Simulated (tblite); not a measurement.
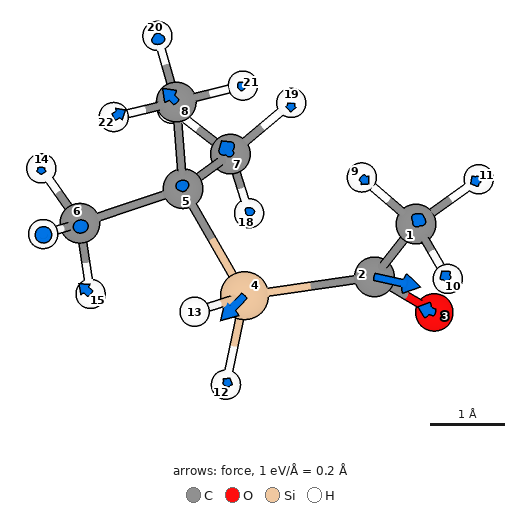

Starting geometry of C$_{6}$H$_{14}$OSi with the computed forces as blue arrows. Style: ball-and-stick. Shown at a tilt.

Theory: GFN2-xTB geometry optimisation, gas phase (tblite). 

Question: Is this structure relaxed? If not, where do the atoms go?

Answer: It isn't relaxed: the largest force vector, on a C atom, is 3.46 eV/Å. The final displacements have little in common with the starting forces (cosine between the two patterns 0.16). The O atom moves most after the best rigid fit: 1.07 Å. By element the largest moves are O 1.07 Å, H 0.74 Å, C 0.38 Å, Si 0.13 Å. Near-neighbour distances that change, for instance: C–Si 1.822 → 1.926 Å, C–Si 1.855 → 1.921 Å, H–Si 1.502 → 1.463 Å, C–H 1.129 → 1.090 Å. Among the angles between lasting bonds that change: C–C–Si 124.9° → 117.7°, C–C–H 104.2° → 110.9°, C–Si–C 113.5° → 106.9°. Among other motions, groups turn about C–C by about 40°, C–Si by about 25°, C–C by about 20°. Over 159 geometry steps the energy falls by 17.3 kcal/mol.
